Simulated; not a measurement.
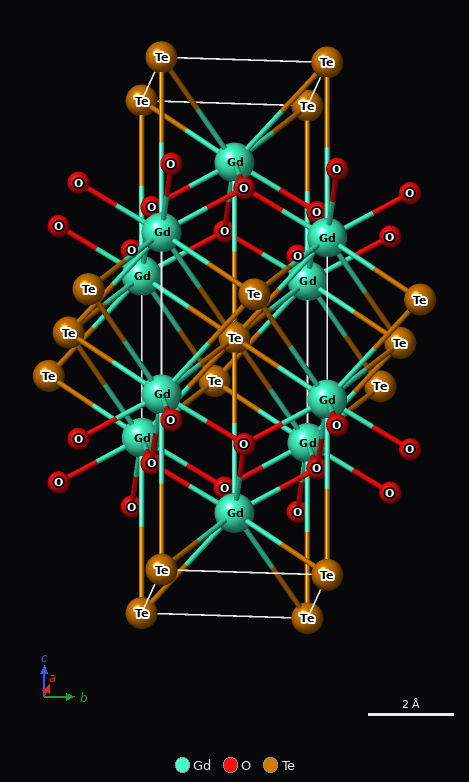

Fig. 1: The structure as given in the input (ball-and-stick view of the cell 2 times as large as that of the calculation, set on its symmetry axes, seen at an oblique angle; bonded neighbours outside the cell are drawn too). An atom can appear more than once, as a periodic image.

# Run report: Gd2TeO2, single-point calculation

The run: single-point calculation of Gd2TeO2 (5 atoms in the cell). Method and program: DFT PBEsol, scalar-relativistic, plane waves, PAW, spin-polarised.

The structure was built on a prototype by a generator; it need not be a known phase. Figures and captions count atoms from 1; the log counts them from 0 in places.

### Input
```yaml
crystal:
  lattice:
    - [-1.98412307, 1.98412307, 6.30874084]
    - [1.98412307, -1.98412307, 6.30874084]
    - [1.98412307, 1.98412307, -6.30874084]
  atoms:
    - { symbol: Gd, position: [0.342, 0.342, 0.0], spin: 7.0 }
    - { symbol: Gd, position: [0.658, 0.658, 0.0], spin: 7.0 }
    - { symbol: O, position: [0.75, 0.25, 0.5] }
    - { symbol: O, position: [0.25, 0.75, 0.5] }
    - { symbol: Te, position: [0.0, 0.0, 0.0] }
basis:
  ecutwfc: 420
kpoints:
  mp_grid: { grid: [6, 6, 6] }
hamiltonian:
  xc: pbesol
scf:
  occupations: { method: gaussian, width: 0.1 }
  lower_state_search: "off"
output:
  forces: true
  stress: true
  eigenvalues: true
  populations: true
  hubbard: { sites: [{ species: Gd, l: f }] }
magnetization:
  spin_polarized: true
```

Run as:
```bash
dft run input.yaml --threads 8 --pin off --max-ram 14336MiB --backend cpu --events-out ev --progress --plain --runs-dir out
```

### The program's output
```
basis.fft_grid_basis auto: the FFT boxes are laid along the combinations [[1, 0, 1], [0, 1, 1], [0, 0, 1]] of the cell's own vectors, 3.968, 3.968 and 6.905 Å long. The dense box has 27×27×48 points. Along the cell's own vectors, as sized, it would have 48×48×48, 3.16 times as many. Of the 16 symmetry operations that the crystal satisfies within crystal.symmetry.tolerance (time reversal apart; of a slab, those that keep its plane) the dense box along the cell's own vectors carries 16, and the one as laid loses 12 of those. basis.fft_grid_basis: typed keeps the cell's own vectors: state it where this run's energies or levels are differenced outside the engine with another run's, or held beside a run that keeps those vectors.
Gd: projections on atomic orbitals take those of the free atom [Kr 4d10] 4f7 5s2 5p6 5d1 6s2, of charge +0.00 (hamiltonian.pseudopotentials.projection_atoms); the dataset's partial waves leave at most 2.5e-4 of an orbital's norm unspanned inside its sphere
Engine: dft, aarch64-unknown-linux-gnu
Pseudopotentials: kind: paw
Pseudopotential: Gd, paw, valence charge 18, recommended cutoff 420 eV (normal), Gd.paw
Pseudopotential: O, paw, valence charge 6, recommended cutoff 420 eV (normal), O.paw
Pseudopotential: Te, paw, valence charge 16, recommended cutoff 420 eV (normal), Te.paw
Functional definition: PBEsol
  exchange = pbesol_x
  correlation = pbesol_c
Crystal: 5 atoms, lattice volume = 99.344 Å³
Basis set: ecut = 420 eV, 1961 PW (Γ), FFT grids on a1+a3, a2+a3, a3, exchange–correlation on 54×54×96 points (8 copies of the dense FFT grid, shifted against one another)
Bands: 47, of which v1, the nominal top of the filled ones, is band 32 counted from 1 (31 counted from 0)
Symmetry: 16 space group operations
Space group: I4/mmm (ITA 139), of the structure as read, at distance tolerance 4.6e-5 Å
Magnetic group: BNS 139.531 (UNI 1191), of the structure as read, at distance tolerance 4.6e-5 Å
k-points: 30 of 216
Non-local potential: Gd, projectors of the file, l = 0: 3, l = 1: 2, l = 2: 2, l = 3: 3
Non-local potential: O, projectors of the file, l = 0: 2, l = 1: 2, l = 2: 1
Non-local potential: Te, projectors of the file, l = 0: 2, l = 1: 2, l = 2: 2, l = 3: 2
PAW form: soft (Blöchl's): semilocal exchange-correlation on the pseudo side does not see the compensation charge
PAW frozen core: Gd, regenerated for the run's functional, and the local potential with it (the file was generated under x = pbe(κ = 0.804, μ = 0.2195149727645171), c = pbe(β = 0.06672455060314922))
PAW frozen core: O, regenerated for the run's functional, and the local potential with it (the file was generated under x = pbe(κ = 0.804, μ = 0.2195149727645171), c = pbe(β = 0.06672455060314922))
PAW frozen core: Te, regenerated for the run's functional, and the local potential with it (the file was generated under x = pbe(κ = 0.804, μ = 0.2195149727645171), c = pbe(β = 0.06672455060314922))
PAW one-centre angular grid: Gd, 590 points (default); XC on 64 Gauss nodes
PAW one-centre angular grid: O, 110 points (default); XC on 64 Gauss nodes
PAW one-centre angular grid: Te, 590 points (default); XC on 64 Gauss nodes
Initial density: superposition of atomic densities (chi_scale 0.1, normalization cell, long waves kept (reshape's long-wave potential 0.19 eV rms))
Starting moments: Σ|m| = 14 μB on 2 of 5 sites
Initial wavefunctions: pseudopotential atomic-orbital guess
Functional: x = pbesol(κ = 0.804, μ = 0.12345679012345678), c = pbesol(β = 0.046)
SCF iter   1: F=—  HF=-26486.423663 eV  |F-HF|=—  |Δ(HF+E_count)|=         —  Δρ=2.17e-1 (↑2.17e-1 ↓1.26e-1)  dr2=9.92e1  dr2_m=1.04e1  M=10.548 μB ∫|m|=10.584 μB  β_m=0.09  ethr=3.10e-3  ⟨swp⟩=5.8  Hψ=9896  notcnv=0  defer=1
Mixer restart at iter 1: flushing history
preconditioner: auto → Kerker (q_TF=auto, 2.536 Å⁻¹)  [metal: Δε(μ)=0.003 eV  Ē_g=11.044 eV  σ=0.100 eV  W_gap=0.01  n_scr=32 (ndim 8)  ℏωp=26.3 eV  f_vac=0.000  D(μ)=33.36/eV (n_scr^D=762)]
spin=Collinear: Kerker preconditioning applied to the charge; magnetization (m = ρ↑ − ρ↓) channel mixes plain (no charge-response kernel on spin).
SCF iter   2: F=—  HF=-26483.978204 eV  |F-HF|=—  |Δ(HF+E_count)|=    2.45e0  Δρ=2.13e-1 (↑1.85e-1 ↓2.13e-1)  dr2=2.29e0  dr2_m=3.56e1  M=14.000 μB ∫|m|=14.193 μB  β_m=0.26  ethr=3.10e-3  ⟨swp⟩=3.4  Hψ=6024  notcnv=0  defer=279
Mixer restart at iter 2: flushing history
preconditioner: auto → Resta (q_TF=auto, 2.536 Å⁻¹)  ε∞=6.6  [insulator: Δε(μ)=0.488 eV  Ē_g=11.181 eV  σ=0.100 eV  W_gap=1.00  n_scr=32 (ndim 8)  ℏωp=26.3 eV  f_vac=0.000  D(μ)=0.00/eV (n_scr^D=0)  ε∞_Penn≈6.6]
spin=Collinear: Resta preconditioning applied to the charge; magnetization (m = ρ↑ − ρ↓) channel mixes plain (no charge-response kernel on spin).
SCF iter   3: F=—  HF=-26483.478390 eV  |F-HF|=—  |Δ(HF+E_count)|=   5.00e-1  Δρ=1.64e-1 (↑1.40e-1 ↓1.64e-1)  dr2=1.75e0  dr2_m=2.06e1  M=14.000 μB ∫|m|=14.102 μB  β_m=0.43  ethr=3.10e-3  ⟨swp⟩=2.1  Hψ=4660  notcnv=0  defer=264
Mixer restart at iter 3: flushing history
SCF iter   4: F=—  HF=-26482.405540 eV  |F-HF|=—  |Δ(HF+E_count)|=    1.07e0  Δρ=1.01e-1 (↑8.29e-2 ↓1.01e-1)  dr2=1.13e0  dr2_m=7.39e0  M=13.997 μB ∫|m|=14.022 μB  β_m=0.76  ethr=2.74e-3  ⟨swp⟩=2.0  Hψ=5103  notcnv=0  defer=268
Mixer restart at iter 4: flushing history
SCF iter   5: F=—  HF=-26481.819582 eV  |F-HF|=—  |Δ(HF+E_count)|=   5.86e-1  Δρ=3.59e-2 (↑2.46e-2 ↓3.59e-2)  dr2=5.33e-1  dr2_m=6.90e-1  M=13.999 μB ∫|m|=14.000 μB  β_m=0.30  ethr=1.76e-3  ⟨swp⟩=2.1  Hψ=5457  notcnv=0  defer=281
Mixer restart at iter 5: flushing history
spin-set hold released at iteration 5 (site moments contracting): the magnetisation degrees of freedom join the quasi-Newton model from the next iteration; the mixer history was flushed
SCF iter   6: F=—  HF=-26485.440181 eV  |F-HF|=—  |Δ(HF+E_count)|=    3.62e0  Δρ=2.71e-2 (↑1.83e-2 ↓2.71e-2)  dr2=2.50e-1  dr2_m=4.02e-1  M=14.000 μB ∫|m|=14.001 μB  β_m=0.65  ethr=8.33e-4  ⟨swp⟩=2.1  Hψ=4859  notcnv=0  defer=264
SCF iter   7: F=—  HF=-26488.955151 eV  |F-HF|=—  |Δ(HF+E_count)|=    3.51e0  Δρ=7.10e-3 (↑7.10e-3 ↓5.68e-3)  dr2=1.14e-1  dr2_m=2.93e-3  M=14.000 μB ∫|m|=14.012 μB  β_m=0.63  ethr=3.91e-4  ⟨swp⟩=3.1  Hψ=5703  notcnv=0  defer=262
SCF iter   8: F=—  HF=-26488.938359 eV  |F-HF|=—  |Δ(HF+E_count)|=   1.68e-2  Δρ=2.20e-3 (↑2.20e-3 ↓2.09e-3)  dr2=1.87e-2  dr2_m=1.22e-4  M=14.000 μB ∫|m|=14.010 μB  β_m=0.66  ethr=1.79e-4  ⟨swp⟩=2.0  Hψ=4825  notcnv=0  defer=272
SCF iter   9: F=—  HF=-26488.935222 eV  |F-HF|=—  |Δ(HF+E_count)|=   3.14e-3  Δρ=6.24e-4 (↑5.51e-4 ↓6.24e-4)  dr2=1.87e-3  dr2_m=1.56e-5  M=14.000 μB ∫|m|=14.007 μB  β_m=0.65  ethr=2.92e-5  ⟨swp⟩=2.0  Hψ=3841  notcnv=0  defer=272
SCF iter  10: F=—  HF=-26488.934781 eV  |F-HF|=—  |Δ(HF+E_count)|=   4.42e-4  Δρ=3.56e-4 (↑3.56e-4 ↓3.31e-4)  dr2=7.97e-4  dr2_m=1.60e-6  M=14.000 μB ∫|m|=14.008 μB  β_m=0.63  ethr=2.93e-6  ⟨swp⟩=2.4  Hψ=4471  notcnv=0  defer=272
SCF iter  11: F=—  HF=-26488.934689 eV  |F-HF|=—  |Δ(HF+E_count)|=   9.20e-5  Δρ=1.65e-4 (↑1.45e-4 ↓1.65e-4)  dr2=2.03e-4  dr2_m=1.18e-6  M=14.000 μB ∫|m|=14.007 μB  β_m=0.82  ethr=1.25e-6  ⟨swp⟩=2.1  Hψ=3980  notcnv=0  defer=272
SCF iter  12: F=—  HF=-26488.934703 eV  |F-HF|=—  |Δ(HF+E_count)|=   1.47e-5  Δρ=4.94e-5 (↑4.54e-5 ↓4.94e-5)  dr2=1.54e-5  dr2_m=1.98e-7  M=14.000 μB ∫|m|=14.006 μB  β_m=0.80  ethr=3.18e-7  ⟨swp⟩=2.1  Hψ=4078  notcnv=0  defer=272
SCF iter  13: F=—  HF=-26488.934733 eV  |F-HF|=—  |Δ(HF+E_count)|=   2.98e-5  Δρ=1.71e-5 (↑1.14e-5 ↓1.71e-5)  dr2=6.09e-7  dr2_m=5.34e-8  M=14.000 μB ∫|m|=14.006 μB  β_m=0.90  ethr=2.40e-8  ⟨swp⟩=2.0  Hψ=4361  notcnv=0  defer=272
iter 14 met the thresholds in force, and the SCF goes on: an eigenvalue changes by 0.20 meV, over its tolerance of 0.07 meV (output.eigenvalues, Limitations)
SCF iter  14: F=-26488.934734 eV  HF=-26488.934734 eV  |F-HF|=2.58e-8  |Δ(HF+E_count)|=   4.56e-7  Δρ=4.49e-6 (↑4.49e-6 ↓3.76e-6)  dr2=8.19e-8  dr2_m=2.84e-9  M=14.000 μB ∫|m|=14.006 μB  β_m=0.95  ethr=1.56e-10  ⟨swp⟩=11.2  Hψ=14948  notcnv=0
SCF iter  15: F=-26488.934734 eV  HF=-26488.934734 eV  |F-HF|=3.01e-9  |Δ(HF+E_count)|=   2.58e-9  Δρ=1.56e-6 (↑1.56e-6 ↓1.16e-6)  dr2=8.04e-9  dr2_m=1.46e-10  M=14.000 μB ∫|m|=14.006 μB  ethr=1.28e-10  ⟨swp⟩=2.9  Hψ=9281  notcnv=0
SCF 1 converged in 15 iterations: F = -26488.934734 eV  dr2 = 8.04e-9
  greatest PAW one-centre occupation: 0.999 electrons in one spin orbital (limit 2), on the Gd atom at site 1 (counted from 0), in its partial waves of l = 0
```

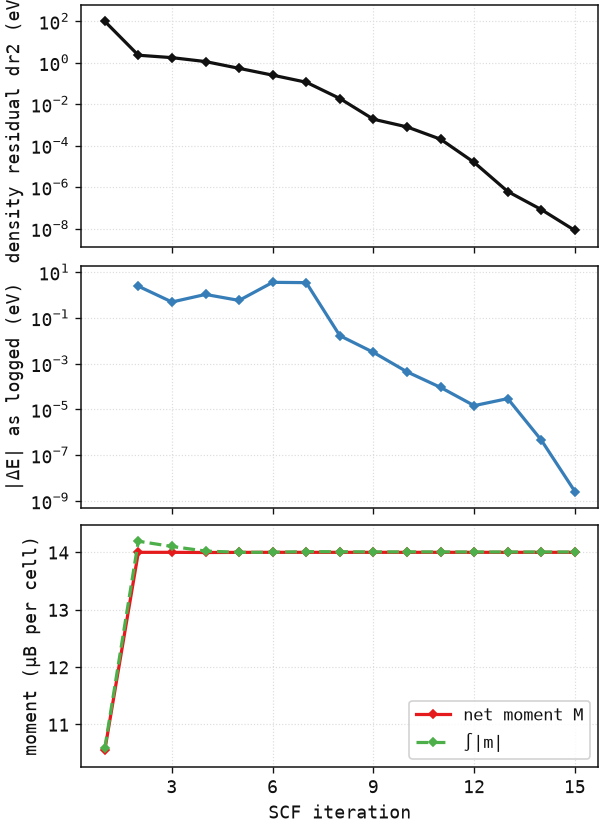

Fig. 2: Convergence of the self-consistent field: density residual dr2, size of the energy change and magnetic moment against the SCF iteration. The residual falls at every step. The net moment goes from 10.5 to 14.0 μB per cell.

```
SCF converged after 15 iterations
an eigenvalue changed by more than its tolerance at an iteration that met the thresholds in force, so the SCF went on 1 time: the last check found none over its tolerance
Magnetization: 14.0000 μB (39.0000 up, 25.0000 down)
Absolute magnetization: 14.0066 μB (∫|ρ↑−ρ↓|, with the PAW one-centre terms)
Spin contamination: 0.0157 ħ² per cell (⟨S²⟩ above its minimum at these occupations)
Per-site moments (μB) at R_I (Å): [(6.783175461963667, 0.9482315700459034), (6.783175461963666, 0.9482315700459034), (0.012522527379347004, 0.9482315700459034), (0.01252252737934671, 0.9482315700459034), (0.0030614383002833213, 1.4198498421852381)]
Free energy (F): -26488.934734 eV
Harris-Foulkes:  -26488.934734 eV  (|F-HF|=3.01e-9)
Internal energy: -26488.934734 eV  (E = F + TS)
E sigma→0 (E₀):  -26488.934734 eV
Fermi energy:    12.426786 eV
--- Per-component energies (eV) ---
  E_band       = -215.238922
  E_kinetic    = 1336.312269
  E_local      = -5900.657825  (includes V_loc(G=0)·N_el)
  E_nonlocal   = 374.892625
  E_hartree    = 2719.096650
  E_xc         = -734.363872
  E_vxc        = -798.660719  (∫ρ·V_xc dr)
  E_paw        = -17584.676142  (= ΣΔE_a)
  E_vpaw       = -665.328329  (= ΣTr[D̂ρ^β])
  E_aug_tail   = 0.004679  (compensation charges beyond the density's cutoff)
  E_ewald      = -6701.310850
  E_core_change = 1.767733  (= ΣΔE_core)
  E_smearing   = -0.000000  (= −TS)
  E_closure    = 0.000000  (closes the sum)
  Σ components = -26488.934734   (vs F -26488.934734, Δ=0.00e0)
--- Forces (eV/Å), atoms counted from 1 ---
  atom   1  Gd     0.00000000     0.00000000    -0.95799689
  atom   2  Gd     0.00000000     0.00000000     0.95799689
  atom   3  O      0.00000000    -0.00000000     0.00000000
  atom   4  O     -0.00000000     0.00000000     0.00000000
  atom   5  Te     0.00000000     0.00000000    -0.00000000
  max |Σ_I F_I| component: 4.34e-19 eV/Å
--- Stress (GPa, compression-positive) ---
       -5.123459       0.000000       0.000000
        0.000000      -5.123459       0.000000
       -0.000000      -0.000000      -4.162044
  P = ⅓ Tr σ = -4.8030 GPa (-48.030 kbar)
--- Band table (eV; the first three rows and the last of 60) ---
  k-point 0 ↑: bands = ["-32.4854", "-32.4322", "-23.8062", "-23.8041", "-23.7938", "-23.7938", "-23.7845", "-10.6692", "-9.9565", "-9.9565", "-9.8166", "-9.7503", "-9.7503", "-5.6346", "-5.3830", "1.2175", "6.4323", "7.2388", "7.2388", "7.4609", "7.7568", "7.7568", "8.0116", "8.0350", "8.0482", "8.0556", "8.0556", "8.0970", "8.0970", "8.1134", "8.1374", "8.1888", "8.1888", "8.2184", "9.5830", "9.5830", "10.9668", "11.5855", "11.5855", "13.6451", "15.1686", "15.3647", "15.7461", "16.0638", "16.3184", "16.7772", "17.6111"]
  k-point 1 ↑: bands = ["-32.4749", "-32.4343", "-23.8068", "-23.8024", "-23.7941", "-23.7940", "-23.7839", "-10.6802", "-10.1907", "-10.0090", "-9.8537", "-9.7834", "-9.7811", "-5.3588", "-5.1840", "1.4005", "6.8169", "7.2490", "7.4169", "7.4186", "7.6530", "7.8459", "8.0185", "8.0380", "8.0391", "8.0459", "8.0782", "8.0848", "8.0859", "8.1048", "8.1086", "8.2469", "8.3177", "8.4113", "9.1380", "9.6336", "10.2396", "10.7719", "10.8286", "14.3120", "15.5959", "15.6670", "16.0169", "16.2349", "16.5299", "16.8561", "17.2691"]
  k-point 2 ↑: bands = ["-32.4537", "-32.4383", "-23.8079", "-23.7988", "-23.7946", "-23.7945", "-23.7826", "-10.7325", "-10.5884", "-10.0169", "-9.9918", "-9.8493", "-9.8049", "-4.8878", "-4.8411", "1.8523", "6.8819", "7.1620", "7.5322", "7.6283", "7.6438", "7.8359", "8.0171", "8.0258", "8.0457", "8.0514", "8.0558", "8.0689", "8.0918", "8.1153", "8.1292", "8.4773", "8.5008", "8.8206", "9.0942", "9.1594", "9.5457", "10.0368", "10.4363", "13.4019", "15.1568", "15.7263", "15.7292", "16.4278", "16.9512", "17.7584", "17.9276"]
  k-point 29 ↓: bands = ["-29.4706", "-29.4049", "-23.8061", "-23.8046", "-23.7932", "-23.7932", "-23.7840", "-8.9611", "-7.8231", "-7.8231", "-7.7320", "-7.5294", "-7.5294", "-5.5993", "-4.6895", "1.1966", "7.3806", "7.5678", "7.5678", "7.7892", "9.2953", "9.3162", "9.3162", "11.3514", "11.3514", "13.0264", "13.0631", "13.1342", "13.2023", "13.2445", "13.2445", "13.2604", "13.2604", "13.2765", "13.3573", "13.3964", "13.3964", "13.5017", "13.5017", "13.9927", "15.2559", "16.1261", "17.4129", "17.5341", "17.6948", "18.2920", "18.2920"]
--- Löwdin populations: 5 sites ---
  site symbol       q [e]    m [muB]
     0     Gd     17.2120     6.9680
     1     Gd     17.2120     6.9680
     2      O      6.5540     0.0270
     3      O      6.5540     0.0270
     4     Te     16.3528     0.0068
  spilling = 0.001800 (of n_electrons = 64.000000)
--- Occupation matrices: 2 shells (Löwdin-built; ε = 2.00e-2, provisional) ---
  Gd0 f_4F: site group C4v (4mm)
  Gd0 f_4F up     Tr n = 6.9937  λ = 0.998 0.999 0.999 0.999 1.000 1.000 1.000  [7× z3 0.14 E(0.57)]
  Gd0 f_4F dn     Tr n = 0.1432  λ = 0.012 0.012 0.016 0.022 0.022 0.026 0.033  [7× z3 0.14 E(0.57)]
  Gd1 f_4F: site group C4v (4mm)
  Gd1 f_4F up     Tr n = 6.9937  λ = 0.998 0.999 0.999 0.999 1.000 1.000 1.000  [7× z3 0.14 E(0.57)]
  Gd1 f_4F dn     Tr n = 0.1432  λ = 0.012 0.012 0.016 0.022 0.022 0.026 0.033  [7× z3 0.14 E(0.57)]
  Tr n, λ and their labels are of the run-group-symmetrised matrices; stabiliser: 16 of 32 elements of G0×{1,Θ} (closed), max defect 2.8e-15 at τ = 4.2e-3
```

### File populations.tsv
```
# site	symbol	l	j	q_up	q_dn
# orbitals = lowdin
# n_electrons = 64.000000
# spilling = 0.001800
# projection_atom_Gd: [Kr 4d10] 4f7 5s2 5p6 5d1 6s2
0	Gd	0_5S	-	0.985396	0.987051
0	Gd	0_6S	-	0.209461	0.195830
0	Gd	1_5P	-	2.987446	2.982266
0	Gd	2_5D	-	0.914010	0.813642
0	Gd	3_4F	-	6.993699	0.143182
1	Gd	0_5S	-	0.985396	0.987051
1	Gd	0_6S	-	0.209461	0.195830
1	Gd	1_5P	-	2.987446	2.982266
1	Gd	2_5D	-	0.914010	0.813642
1	Gd	3_4F	-	6.993699	0.143182
2	O	0_2S	-	0.842412	0.842358
2	O	1_2P	-	2.448103	2.421158
3	O	0_2S	-	0.842412	0.842358
3	O	1_2P	-	2.448103	2.421158
4	Te	0_5S	-	0.864657	0.863200
4	Te	1_5P	-	2.316603	2.311347
4	Te	2_4D	-	4.998523	4.998471
```

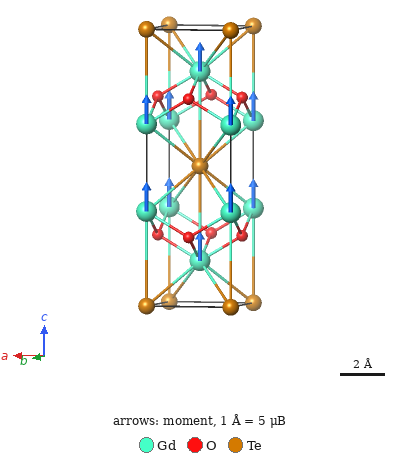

Fig. 3: Magnetic moments of the sites as blue arrows (ball-and-stick view of the cell 2 times as large as that of the calculation, set on its symmetry axes, seen at an oblique angle); small moments hardly show. The run is collinear, so the axis drawn is arbitrary. Site moments: Gd1, Gd2 (6.78 μB). They are counted near the atoms and needn't add up to the moment of the cell. Atoms are counted from 1 in the order of the input.

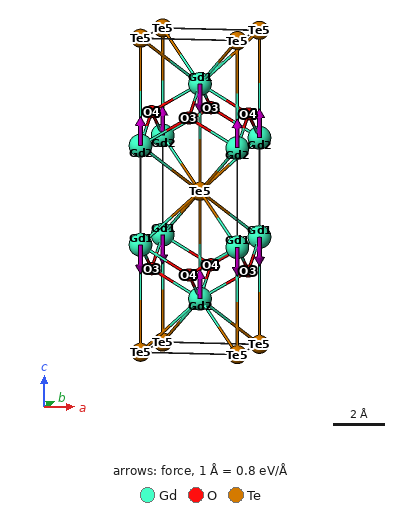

Fig. 4: Forces on the atoms as pink arrows (ball-and-stick view of the cell 2 times as large as that of the calculation, set on its symmetry axes, seen slightly off an axis; atoms are numbered from 1 in the order of the input). The largest act on Gd1, Gd2 (0.96 eV/Å). The geometry is not a stationary point of this energy.

### Key numbers

| quantity | value |
| --- | --- |
| outcome | converged |
| space group (tolerance 0.01 Å) | I4/mmm (139) |
| electrons treated | 64 |
| free energy | −26488.9347 eV |
| Fermi energy | 12.427 eV |
| gap on the k-point mesh | 1.19 eV |
| net moment of the cell | 14.00 μB |
| integrated absolute moment | 14.01 μB |
| pressure | −4.80 GPa |
| largest force (length of the vector) | 0.958 eV/Å |
| hardware | 8 threads of Arm Neoverse V2, 24 GiB of memory available, shared host |
| wall time | 4.9 s (CPU time 35 s) |
| peak memory | 0.72 GiB |

The electronic state found may not be the lowest one. Semilocal DFT without U tends to delocalise the f electrons of such compounds and to underestimate the gap.
